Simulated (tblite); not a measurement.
# C6H11PS: frequency calculation

C6H11PS, SMILES C=CP(C=C)CSC, computed with GFN2-xTB harmonic vibrations, gas phase (tblite 0.8.0).

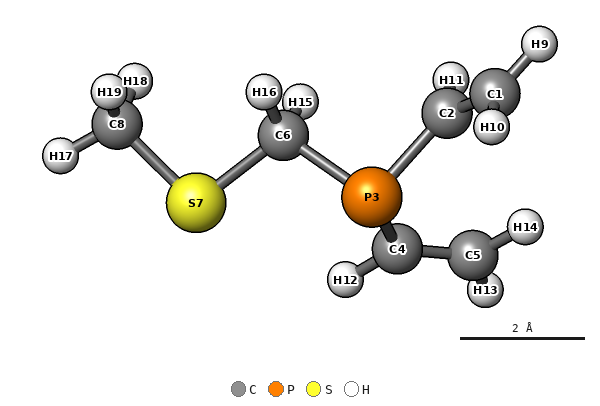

The input geometry (ball-and-stick view, seen at a tilt; atoms are numbered from 1 in the order of the input). Bond lengths as drawn: C–C 1.32 Å, C–H 1.08 to 1.09 Å, C–P 1.82 to 1.87 Å and C–S 1.82 Å.

## Input file
```
{"job": {"kind": "ir", "xc": "GFN2-xTB", "basis": "xTB"}, "charge": 0, "multiplicity": 1}
C     -2.096389     2.218447    -0.867229
C     -1.544177     1.191769    -0.243300
P     -0.258981     0.149462    -1.017204
C     -0.951738    -1.487470    -0.627750
C     -2.244027    -1.772551    -0.605719
C      0.932524     0.228832     0.422039
S      2.293859    -0.958527     0.179791
C      3.424611    -0.329845     1.452880
H     -2.857457     2.830722    -0.408461
H     -1.807551     2.485973    -1.870483
H     -1.843364     0.919561     0.764257
H     -0.203619    -2.260469    -0.495556
H     -2.603865    -2.772488    -0.421813
H     -2.995195    -1.015984    -0.769484
H      0.432874     0.008325     1.369892
H      1.363981     1.232058     0.451214
H      4.289099    -0.984939     1.454367
H      2.934254    -0.357840     2.422138
H      3.725356     0.684214     1.203561
```

The first line tells a small driver script what to run in tblite; the rest is the geometry in Å.

Launched with:
```bash
OMP_NUM_THREADS=1 python <driver script> task.json out
```

## The program's output
```
mode    cm-1     km/mol
  1      16.8      4.36
  2      38.4      0.20
  3      60.3      1.47
  4      91.7      0.86
  5     103.3      0.91
  6     157.8      0.63
  7     177.1      0.34
  8     210.7      0.60
  9     221.5      0.64
 10     239.4      0.31
 11     345.8      0.23
 12     372.6      0.82
 13     541.2      5.92
 14     561.6      3.95
 15     675.1      2.95
 16     700.3     14.72
 17     728.0     11.66
 18     733.0     22.41
 19     752.4     37.89
 20     794.3      8.42
 21     892.4     11.27
 22     905.9      9.01
 23     943.3      1.23
 24     947.4     16.13
 25     994.0      1.57
 26    1002.4     28.98
 27    1008.0      3.58
 28    1009.7      8.47
 29    1051.9      6.14
 30    1145.1     14.61
 31    1231.8      7.24
 32    1234.9     10.55
 33    1317.3      3.16
 34    1395.4      0.68
 35    1396.7      0.87
 36    1398.2      2.25
 37    1449.8      6.40
 38    1451.6      6.37
 39    1653.2      0.99
 40    1663.5      0.14
 41    2908.1      9.04
 42    2943.4      8.73
 43    2992.9     18.54
 44    3018.8      8.66
 45    3021.8     11.49
 46    3030.1     15.13
 47    3064.5      4.30
 48    3080.4     31.51
 49    3081.6     17.54
 50    3104.0     35.27
 51    3112.3     24.14
```

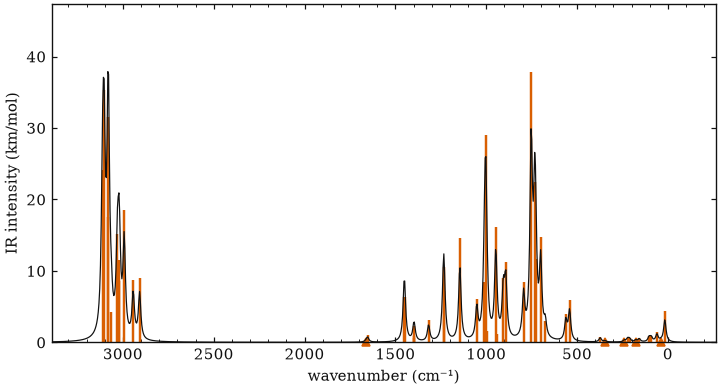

Harmonic infrared spectrum, unscaled: sticks (degenerate modes added up, dark ones marked on the axis) with a Lorentzian envelope of 16 cm⁻¹ full width, scaled to the tallest stick. 51 modes from 17 to 3112 cm⁻¹, none imaginary. The strongest line is at 752 cm⁻¹ (38 km/mol).

## Results in brief

```csv
quantity,value
outcome,converged
total energy,−656.4381 eV
zero-point energy,92.8820 kcal/mol
hardware,"1 CPU thread, shared host"
wall time,0.82 s
peak memory,0.18 GiB
```

Hardware: one thread of Arm Neoverse V1. The machine was shared with other jobs.
